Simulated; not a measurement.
# A Ca vacancy in fluorite CaF2, 95 atoms, charge −2, part 2 of 2

PAW. The steps go on from the part before.

## (3) Single point with HSE06

in.yaml

```yaml
crystal:
  lattice:
    - [10.842676, 0.000000, 0.000000]
    - [0.000000, 10.842676, 0.000000]
    - [0.000000, 0.000000, 10.842676]
  atoms:
    - { symbol: F, position: [0.374707, 0.124562, 0.124776] }
    - { symbol: F, position: [0.375304, 0.121838, 0.624683] }
    - { symbol: F, position: [0.375446, 0.624470, 0.121858] }
    - { symbol: F, position: [0.363430, 0.636518, 0.636520] }
    - { symbol: F, position: [0.875177, 0.124693, 0.124735] }
    - { symbol: F, position: [0.875237, 0.124593, 0.625205] }
    - { symbol: F, position: [0.875338, 0.625189, 0.124785] }
    - { symbol: F, position: [0.878136, 0.624507, 0.624734] }
    - { symbol: F, position: [0.124931, 0.374510, 0.124806] }
    - { symbol: F, position: [0.122086, 0.375197, 0.624698] }
    - { symbol: F, position: [0.124793, 0.874981, 0.124881] }
    - { symbol: F, position: [0.124738, 0.875146, 0.625330] }
    - { symbol: F, position: [0.624862, 0.375110, 0.121756] }
    - { symbol: F, position: [0.636641, 0.363422, 0.636344] }
    - { symbol: F, position: [0.625312, 0.875006, 0.124746] }
    - { symbol: F, position: [0.624649, 0.878072, 0.624671] }
    - { symbol: F, position: [0.124894, 0.124753, 0.374705] }
    - { symbol: F, position: [0.125024, 0.124686, 0.875161] }
    - { symbol: F, position: [0.121836, 0.624674, 0.375166] }
    - { symbol: F, position: [0.124910, 0.625155, 0.875086] }
    - { symbol: F, position: [0.624870, 0.121726, 0.375271] }
    - { symbol: F, position: [0.625494, 0.124433, 0.875214] }
    - { symbol: F, position: [0.636484, 0.636388, 0.363330] }
    - { symbol: F, position: [0.624808, 0.624297, 0.877949] }
    - { symbol: F, position: [0.124750, 0.124568, 0.124727] }
    - { symbol: F, position: [0.124842, 0.124689, 0.625205] }
    - { symbol: F, position: [0.124907, 0.625043, 0.124666] }
    - { symbol: F, position: [0.121822, 0.624610, 0.624570] }
    - { symbol: F, position: [0.625236, 0.124631, 0.124719] }
    - { symbol: F, position: [0.624755, 0.121755, 0.624674] }
    - { symbol: F, position: [0.624785, 0.624524, 0.121599] }
    - { symbol: F, position: [0.636391, 0.636321, 0.636275] }
    - { symbol: F, position: [0.363630, 0.363394, 0.363327] }
    - { symbol: F, position: [0.375208, 0.375072, 0.877982] }
    - { symbol: F, position: [0.375317, 0.878122, 0.375237] }
    - { symbol: F, position: [0.374682, 0.874954, 0.875156] }
    - { symbol: F, position: [0.878242, 0.375224, 0.375145] }
    - { symbol: F, position: [0.875190, 0.374543, 0.875019] }
    - { symbol: F, position: [0.875228, 0.875150, 0.374573] }
    - { symbol: F, position: [0.875140, 0.875026, 0.875048] }
    - { symbol: F, position: [0.375404, 0.375073, 0.121655] }
    - { symbol: F, position: [0.363849, 0.363571, 0.636240] }
    - { symbol: F, position: [0.374733, 0.875022, 0.124744] }
    - { symbol: F, position: [0.375284, 0.878182, 0.624613] }
    - { symbol: F, position: [0.875339, 0.374655, 0.124583] }
    - { symbol: F, position: [0.878420, 0.375122, 0.624556] }
    - { symbol: F, position: [0.875194, 0.875074, 0.124621] }
    - { symbol: F, position: [0.875162, 0.874991, 0.625079] }
    - { symbol: F, position: [0.375430, 0.121744, 0.375247] }
    - { symbol: F, position: [0.374973, 0.124545, 0.875215] }
    - { symbol: F, position: [0.363539, 0.636429, 0.363557] }
    - { symbol: F, position: [0.375409, 0.624459, 0.878205] }
    - { symbol: F, position: [0.875348, 0.124689, 0.374603] }
    - { symbol: F, position: [0.875453, 0.124616, 0.875126] }
    - { symbol: F, position: [0.878158, 0.624618, 0.375367] }
    - { symbol: F, position: [0.875328, 0.625053, 0.875187] }
    - { symbol: F, position: [0.121914, 0.375284, 0.375314] }
    - { symbol: F, position: [0.124751, 0.374643, 0.875225] }
    - { symbol: F, position: [0.124787, 0.875169, 0.374802] }
    - { symbol: F, position: [0.124746, 0.875086, 0.875274] }
    - { symbol: F, position: [0.636535, 0.363410, 0.363456] }
    - { symbol: F, position: [0.624653, 0.374945, 0.878058] }
    - { symbol: F, position: [0.624720, 0.878099, 0.375262] }
    - { symbol: F, position: [0.625213, 0.874837, 0.875150] }
    - { symbol: Ca, position: [0.000016, 0.999820, 0.999948] }
    - { symbol: Ca, position: [0.000013, 0.999894, 0.499945] }
    - { symbol: Ca, position: [0.000103, 0.499826, 0.999884] }
    - { symbol: Ca, position: [0.000086, 0.499912, 0.499952] }
    - { symbol: Ca, position: [0.500037, 0.999759, 0.999966] }
    - { symbol: Ca, position: [0.500066, 0.999949, 0.499952] }
    - { symbol: Ca, position: [0.500065, 0.499727, 0.999897] }
    - { symbol: Ca, position: [0.251238, 0.250960, 0.999955] }
    - { symbol: Ca, position: [0.254484, 0.254271, 0.499929] }
    - { symbol: Ca, position: [0.251207, 0.748619, 0.999987] }
    - { symbol: Ca, position: [0.254326, 0.745670, 0.499949] }
    - { symbol: Ca, position: [0.748954, 0.250976, 0.999893] }
    - { symbol: Ca, position: [0.745789, 0.254203, 0.499914] }
    - { symbol: Ca, position: [0.748870, 0.748592, 0.999892] }
    - { symbol: Ca, position: [0.745632, 0.745565, 0.499915] }
    - { symbol: Ca, position: [0.251140, 0.999883, 0.251153] }
    - { symbol: Ca, position: [0.251236, 0.999845, 0.748845] }
    - { symbol: Ca, position: [0.254418, 0.499901, 0.254273] }
    - { symbol: Ca, position: [0.254415, 0.499832, 0.745569] }
    - { symbol: Ca, position: [0.748898, 0.999878, 0.251061] }
    - { symbol: Ca, position: [0.748889, 0.999800, 0.748795] }
    - { symbol: Ca, position: [0.745742, 0.499871, 0.254224] }
    - { symbol: Ca, position: [0.745723, 0.499867, 0.745523] }
    - { symbol: Ca, position: [0.000093, 0.251054, 0.251083] }
    - { symbol: Ca, position: [0.000132, 0.250996, 0.748756] }
    - { symbol: Ca, position: [0.999994, 0.748732, 0.251110] }
    - { symbol: Ca, position: [0.000029, 0.748694, 0.748791] }
    - { symbol: Ca, position: [0.500123, 0.254147, 0.254202] }
    - { symbol: Ca, position: [0.500094, 0.254185, 0.745573] }
    - { symbol: Ca, position: [0.500004, 0.745574, 0.254256] }
    - { symbol: Ca, position: [0.500045, 0.745495, 0.745626] }
  symmetry: { detect: false }
kpoints:
  mp_grid: { grid: [1, 1, 1], shift: [0.25, 0.25, 0.25] }
hamiltonian:
  xc: hse06
total_charge: -2
scf:
  occupations: { method: fermi_dirac, width: 0.01 }
output:
  forces: true
  eigenvalues: true
  populations: true
  charged_corrections: { epsilon: 6.8 }
  eigenstates: { kpoints: [[0.25, 0.25, 0.25]], e_range: [-6.0, 6.0], localisation: true }
```

Command:

```sh
> dft run in.yaml --threads 8 --pin off --max-ram 118750MiB --runs-dir r --events-out ev --progress --plain --backend cuda --devices 0,
```

From the report of the run (the log itself wasn't saved):

| item | value |
| --- | --- |
| plane waves | 24885 |
| k points | 1 |
| bands | 475 |
| electrons | 760 |
| SCF iterations | 15 |
| outer exchange loops | 2 |
| free energy (eV) | -108253.1345 |
| E at zero smearing (eV) | -108253.1345 |
| Fermi energy (eV) | 6.833 |
| largest force (eV/Å) | 0.042 on atom 4 |
| monopole term (eV) | 1.108 |

It took 49 s on 1 × NVIDIA GB300 Max-Q with 8 threads of Arm Neoverse-V2, shared host; peak host memory 4.4 GiB.

Top filled level 2.095 eV, lowest empty level 11.571 eV: 9.48 eV apart at the single k point (¼, ¼, ¼).

The states next to the gap (eigenstates.tsv), from the top filled level:

| level (eV) | spin | filling | atoms sharing it | main element | its share | largest atom |
| --- | --- | --- | --- | --- | --- | --- |
| -0.32 | both | 2.00 | 11.7 | F | 0.98 | F32 (0.17) |
| -0.31 | both | 2.00 | 13.3 | F | 0.98 | F14 (0.14) |
| -0.31 | both | 2.00 | 13.3 | F | 0.98 | F23 (0.15) |
| -0.15 | both | 2.00 | 7.0 | F | 0.98 | F32 (0.25) |
| -0.14 | both | 2.00 | 8.0 | F | 0.98 | F61 (0.20) |
| -0.14 | both | 2.00 | 7.8 | F | 0.98 | F42 (0.23) |
| 0.00 | both | 2.00 | 12.7 | F | 0.99 | F33 (0.10) |
| 9.48 | both | 0.00 | 85.3 | F | 0.78 | – |

The largest force by HSE06 is only 0.04 eV/Å (on F4), so the positions lie close to this level's own in this cell.

## (4) Elastic band between the two sites

in.yaml

```yaml
crystal:
  lattice:
    - [10.842676, 0.000000, 0.000000]
    - [0.000000, 10.842676, 0.000000]
    - [0.000000, 0.000000, 10.842676]
  atoms:
    - { symbol: F, position: [0.374707, 0.124562, 0.124776] }
    - { symbol: F, position: [0.375304, 0.121838, 0.624683] }
    - { symbol: F, position: [0.375446, 0.624470, 0.121858] }
    - { symbol: F, position: [0.363430, 0.636518, 0.636520] }
    # ... 9 atom lines left out here ...
    - { symbol: F, position: [0.636641, 0.363422, 0.636344] }
    # ... 8 atom lines left out here ...
    - { symbol: F, position: [0.636484, 0.636388, 0.363330] }
    # ... 8 atom lines left out here ...
    - { symbol: F, position: [0.636391, 0.636321, 0.636275] }
    - { symbol: F, position: [0.363630, 0.363394, 0.363327] }
    # ... 8 atom lines left out here ...
    - { symbol: F, position: [0.363849, 0.363571, 0.636240] }
    # ... 8 atom lines left out here ...
    - { symbol: F, position: [0.363539, 0.636429, 0.363557] }
    # ... 9 atom lines left out here ...
    - { symbol: F, position: [0.636535, 0.363410, 0.363456] }
    # ... 21 atom lines left out here ...
    - { symbol: Ca, position: [0.254415, 0.499832, 0.745569] }
    # ... 11 atom lines left out here ...
    - { symbol: Ca, position: [0.500045, 0.745495, 0.745626] }
  symmetry: { detect: false }
kpoints:
  mp_grid: { grid: [1, 1, 1], shift: [0.25, 0.25, 0.25] }
hamiltonian:
  xc: pbesol
total_charge: -2
scf:
  occupations: { method: fermi_dirac, width: 0.01 }
neb:
  images: 5
  f_tol: 0.06
  max_iterations: 90
  relax_end_points: true
  final_atoms:
    - { symbol: F, position: [0.374707, 0.124562, 0.124776] }
    - { symbol: F, position: [0.375304, 0.121838, 0.624683] }
    - { symbol: F, position: [0.375446, 0.624470, 0.121858] }
    - { symbol: F, position: [0.363430, 0.636518, 0.636520] }
    # ... 9 atom lines left out here ...
    - { symbol: F, position: [0.636641, 0.363422, 0.636344] }
    # ... 8 atom lines left out here ...
    - { symbol: F, position: [0.636484, 0.636388, 0.363330] }
    # ... 8 atom lines left out here ...
    - { symbol: F, position: [0.636391, 0.636321, 0.636275] }
    - { symbol: F, position: [0.363630, 0.363394, 0.363327] }
    # ... 8 atom lines left out here ...
    - { symbol: F, position: [0.363849, 0.363571, 0.636240] }
    # ... 8 atom lines left out here ...
    - { symbol: F, position: [0.363539, 0.636429, 0.363557] }
    # ... 9 atom lines left out here ...
    - { symbol: F, position: [0.636535, 0.363410, 0.363456] }
    # ... 21 atom lines left out here ...
    - { symbol: Ca, position: [0.254415, 0.499832, 0.745569] }
    # ... 11 atom lines left out here ...
    - { symbol: Ca, position: [0.500000, 0.500000, 0.500000] }
```

Command:

```sh
> dft run in.yaml --threads 8 --pin off --max-ram 118750MiB --runs-dir r --events-out ev --progress --plain --backend cuda --devices 0,
```

Only the run's report was kept, not its log:

| item | value |
| --- | --- |
| plane waves | 24885 |
| k points | 1 |
| bands | 475 |
| electrons | 760 |
| SCF iterations of the last step | 6 |
| free energy (eV) | -107011.8988 |
| E at zero smearing (eV) | -107011.8988 |
| Fermi energy (eV) | 7.089 |
| largest force (eV/Å) | 0.020 on atom 4 |

Run time: 89 s. Hardware: 1 × NVIDIA GB300 Max-Q with 8 threads of Arm Neoverse-V2, shared host; peak host memory 2.8 GiB.

The converged band, image by image:

| image | path (Å) | energy (eV) | Ca95: x | y | z (Å) |
| --- | --- | --- | --- | --- | --- |
| 0 | 0.00 | 0.000 | 5.422 | 8.083 | 8.085 |
| 1 | 1.01 | 0.897 | 5.425 | 7.427 | 7.789 |
| 2 | 2.02 | 2.140 | 5.422 | 6.511 | 7.647 |
| 3 | 2.89 | 2.047 | 5.421 | 5.887 | 7.569 |
| 4 | 3.76 | 1.990 | 5.420 | 5.829 | 6.759 |
| 5 | 4.63 | 0.601 | 5.420 | 5.717 | 5.987 |
| 6 | 5.50 | 0.000 | 5.422 | 5.467 | 5.468 |

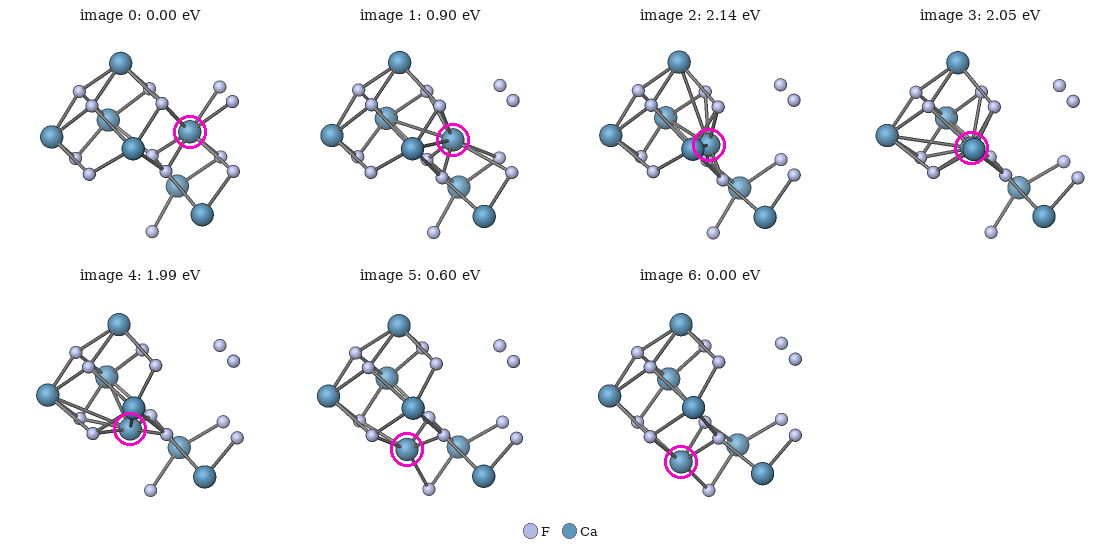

The atoms about the path in each image; Ca95 is ringed.

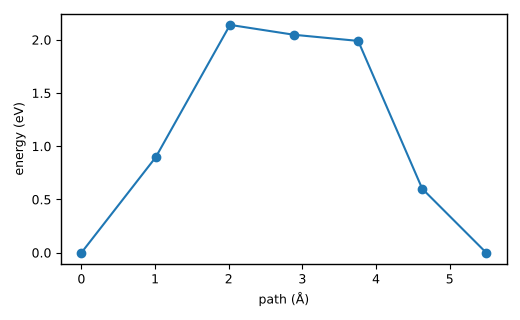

Energy along the path.

At the highest image the nearest atoms to Ca95 are F4 at 2.05 Å, F32 at 2.05 Å, F24 at 2.23 Å, F52 at 2.24 Å, F42 at 2.82 Å.

The barrier read from these images is 2.14 eV, at the single k point (¼, ¼, ¼) in a cell of 95 atoms; the order of the top was left open.

## (5) HSE06 on the same atoms

in.yaml

```yaml
crystal:
  lattice:
    - [10.842676, 0.000000, 0.000000]
    - [0.000000, 10.842676, 0.000000]
    - [0.000000, 0.000000, 10.842676]
  atoms:
    - { symbol: F, position: [0.375384, 0.125073, 0.125689] }
    - { symbol: F, position: [0.376310, 0.130360, 0.626757] }
    - { symbol: F, position: [0.375716, 0.624070, 0.116684] }
    - { symbol: F, position: [0.336014, 0.623894, 0.614875] }
    - { symbol: F, position: [0.876118, 0.125269, 0.125591] }
    - { symbol: F, position: [0.873563, 0.124345, 0.625569] }
    - { symbol: F, position: [0.874479, 0.625635, 0.125528] }
    - { symbol: F, position: [0.885761, 0.623907, 0.627086] }
    - { symbol: F, position: [0.125496, 0.375056, 0.126836] }
    - { symbol: F, position: [0.121007, 0.371097, 0.625203] }
    - { symbol: F, position: [0.125840, 0.875324, 0.121971] }
    - { symbol: F, position: [0.121674, 0.876052, 0.622489] }
    - { symbol: F, position: [0.624975, 0.374280, 0.125634] }
    - { symbol: F, position: [0.629235, 0.380044, 0.644304] }
    - { symbol: F, position: [0.625644, 0.874609, 0.125687] }
    - { symbol: F, position: [0.632651, 0.880752, 0.614347] }
    - { symbol: F, position: [0.126170, 0.129191, 0.375951] }
    - { symbol: F, position: [0.125770, 0.122861, 0.875800] }
    - { symbol: F, position: [0.120786, 0.627839, 0.374089] }
    - { symbol: F, position: [0.122633, 0.624354, 0.878171] }
    - { symbol: F, position: [0.624952, 0.124516, 0.377495] }
    - { symbol: F, position: [0.625013, 0.125851, 0.875483] }
    - { symbol: F, position: [0.637080, 0.641500, 0.358982] }
    - { symbol: F, position: [0.627326, 0.611249, 0.866906] }
    - { symbol: F, position: [0.123971, 0.125277, 0.125582] }
    - { symbol: F, position: [0.126491, 0.124277, 0.625529] }
    - { symbol: F, position: [0.125689, 0.625659, 0.125466] }
    - { symbol: F, position: [0.113851, 0.623478, 0.626973] }
    - { symbol: F, position: [0.624740, 0.124963, 0.125613] }
    - { symbol: F, position: [0.623713, 0.129343, 0.626615] }
    - { symbol: F, position: [0.624426, 0.623942, 0.116168] }
    - { symbol: F, position: [0.663491, 0.621423, 0.612957] }
    - { symbol: F, position: [0.365943, 0.367532, 0.367720] }
    - { symbol: F, position: [0.374194, 0.372665, 0.881660] }
    - { symbol: F, position: [0.375668, 0.881679, 0.370281] }
    - { symbol: F, position: [0.367207, 0.880055, 0.881897] }
    - { symbol: F, position: [0.876963, 0.377875, 0.376489] }
    - { symbol: F, position: [0.878821, 0.371117, 0.877872] }
    - { symbol: F, position: [0.877254, 0.880070, 0.370409] }
    - { symbol: F, position: [0.876994, 0.873891, 0.872960] }
    - { symbol: F, position: [0.375152, 0.374397, 0.125628] }
    - { symbol: F, position: [0.372115, 0.382012, 0.644255] }
    - { symbol: F, position: [0.374423, 0.874721, 0.125523] }
    - { symbol: F, position: [0.366811, 0.882070, 0.613808] }
    - { symbol: F, position: [0.874661, 0.375022, 0.126708] }
    - { symbol: F, position: [0.879733, 0.371234, 0.625022] }
    - { symbol: F, position: [0.874247, 0.875310, 0.121920] }
    - { symbol: F, position: [0.878080, 0.876171, 0.622418] }
    - { symbol: F, position: [0.375231, 0.124480, 0.377600] }
    - { symbol: F, position: [0.375093, 0.125773, 0.875567] }
    - { symbol: F, position: [0.363309, 0.641263, 0.359793] }
    - { symbol: F, position: [0.372979, 0.611004, 0.867614] }
    - { symbol: F, position: [0.874040, 0.128991, 0.375878] }
    - { symbol: F, position: [0.874319, 0.122714, 0.875746] }
    - { symbol: F, position: [0.879437, 0.627652, 0.374174] }
    - { symbol: F, position: [0.877447, 0.624134, 0.878198] }
    - { symbol: F, position: [0.123189, 0.378043, 0.376606] }
    - { symbol: F, position: [0.121294, 0.371283, 0.877985] }
    - { symbol: F, position: [0.122707, 0.880320, 0.370347] }
    - { symbol: F, position: [0.123098, 0.874027, 0.873000] }
    - { symbol: F, position: [0.634245, 0.367517, 0.367761] }
    - { symbol: F, position: [0.625855, 0.372934, 0.881728] }
    - { symbol: F, position: [0.624402, 0.881768, 0.370598] }
    - { symbol: F, position: [0.632926, 0.880104, 0.882114] }
    - { symbol: Ca, position: [0.000032, 0.998605, 0.998766] }
    - { symbol: Ca, position: [0.999994, 0.004097, 0.499610] }
    - { symbol: Ca, position: [0.000069, 0.500088, 0.006070] }
    - { symbol: Ca, position: [0.000020, 0.502257, 0.497806] }
    - { symbol: Ca, position: [0.500037, 0.995162, 0.996041] }
    - { symbol: Ca, position: [0.500098, 0.997691, 0.503137] }
    - { symbol: Ca, position: [0.500029, 0.495244, 0.005344] }
    - { symbol: Ca, position: [0.251558, 0.248326, 0.002085] }
    - { symbol: Ca, position: [0.257638, 0.257408, 0.502339] }
    - { symbol: Ca, position: [0.254072, 0.750531, 0.995902] }
    - { symbol: Ca, position: [0.248170, 0.756289, 0.492253] }
    - { symbol: Ca, position: [0.748554, 0.248269, 0.002008] }
    - { symbol: Ca, position: [0.742622, 0.257143, 0.502322] }
    - { symbol: Ca, position: [0.746101, 0.750469, 0.995911] }
    - { symbol: Ca, position: [0.751735, 0.755857, 0.492412] }
    - { symbol: Ca, position: [0.252226, 0.002672, 0.249576] }
    - { symbol: Ca, position: [0.255913, 0.994914, 0.748075] }
    - { symbol: Ca, position: [0.254973, 0.502085, 0.255272] }
    - { symbol: Ca, position: [0.231485, 0.495844, 0.749875] }
    - { symbol: Ca, position: [0.747868, 0.002533, 0.249598] }
    - { symbol: Ca, position: [0.744026, 0.994654, 0.747991] }
    - { symbol: Ca, position: [0.745221, 0.501920, 0.255140] }
    - { symbol: Ca, position: [0.768690, 0.495560, 0.749660] }
    - { symbol: Ca, position: [0.000082, 0.252222, 0.252995] }
    - { symbol: Ca, position: [0.000093, 0.242569, 0.750057] }
    - { symbol: Ca, position: [0.000021, 0.751062, 0.247120] }
    - { symbol: Ca, position: [0.000021, 0.752123, 0.748009] }
    - { symbol: Ca, position: [0.500105, 0.253532, 0.257093] }
    - { symbol: Ca, position: [0.500121, 0.252013, 0.751713] }
    - { symbol: Ca, position: [0.499988, 0.749578, 0.250662] }
    - { symbol: Ca, position: [0.500048, 0.600498, 0.705259] }
  symmetry: { detect: false }
kpoints:
  mp_grid: { grid: [1, 1, 1], shift: [0.25, 0.25, 0.25] }
hamiltonian:
  xc: hse06
total_charge: -2
scf:
  occupations: { method: fermi_dirac, width: 0.01 }
output:
  forces: true
  eigenvalues: true
  populations: true
  charged_corrections: { epsilon: 6.8 }
  eigenstates: { kpoints: [[0.25, 0.25, 0.25]], e_range: [-6.0, 6.0], localisation: true }
```

Command:

```sh
> dft run in.yaml --threads 8 --pin off --max-ram 118750MiB --runs-dir r --events-out ev --progress --plain --backend cuda --devices 0,
```

The log of this run was not kept. Its report gave:

| item | value |
| --- | --- |
| plane waves | 24885 |
| k points | 1 |
| bands | 475 |
| electrons | 760 |
| SCF iterations | 15 |
| outer exchange loops | 2 |
| free energy (eV) | -108250.8147 |
| E at zero smearing (eV) | -108250.8147 |
| Fermi energy (eV) | 6.726 |
| largest force (eV/Å) | 0.084 on atom 95 |
| monopole term (eV) | 1.108 |

Run time: 49 s. Hardware: 1 × NVIDIA GB300 Max-Q with 8 threads of Arm Neoverse-V2, shared host; peak host memory 4.4 GiB.

Spacing of the frontier levels at the single k point (¼, ¼, ¼): 9.38 eV (2.037 to 11.416 eV).

Frontier states and how far they spread:

| level (eV) | spin | filling | atoms sharing it | main element | its share | largest atom |
| --- | --- | --- | --- | --- | --- | --- |
| -0.27 | both | 2.00 | 15.3 | F | 0.98 | F64 (0.16) |
| -0.25 | both | 2.00 | 11.3 | F | 0.98 | F16 (0.16) |
| -0.17 | both | 2.00 | 10.9 | F | 0.98 | F23 (0.18) |
| -0.15 | both | 2.00 | 13.0 | F | 0.98 | F51 (0.16) |
| -0.12 | both | 2.00 | 12.4 | F | 0.98 | F16 (0.16) |
| -0.06 | both | 2.00 | 8.7 | F | 0.98 | F28 (0.21) |
| 0.00 | both | 2.00 | 11.4 | F | 0.99 | F51 (0.16) |
| 9.38 | both | 0.00 | 25.7 | F | 0.67 | Ca95 (0.17) |

## (6) Outcome

What follows sums up all 2 parts.

| level | time | top filled to lowest empty (eV) |
| --- | --- | --- |
| PBEsol, relaxation | 6.9 s (GPU) | 7.25 |
| HSE06 | 49 s (GPU) | 9.48 |
| HSE06, at the band's top | 49 s (GPU) | 9.38 |

```
                   quantity                             value
                 relaxation  4 recorded steps, 2.43 eV gained
              largest shift                      0.27 Å (F14)
barrier forwards, backwards                     2.14, 2.14 eV
                       jump                      Ca by 3.70 Å
            band iterations                                21
    top less start by HSE06                           2.32 eV
```

**In words.** Relaxation gains 2.43 eV, with shifts up to 0.27 Å (F14). The PBEsol barrier is 2.14 eV forwards and 2.14 eV back, about 83 times kT at 300 K, without charge corrections. The cell's size and k points aren't converged for it. The program's check left the order of the top open. On the same two geometries HSE06 gives 2.32 eV. At the same k points, PBEsol gives a spacing 2.23 eV smaller than the 9.48 eV of HSE06. In a defect cell this spacing can involve defect levels, so it need not be the gap.
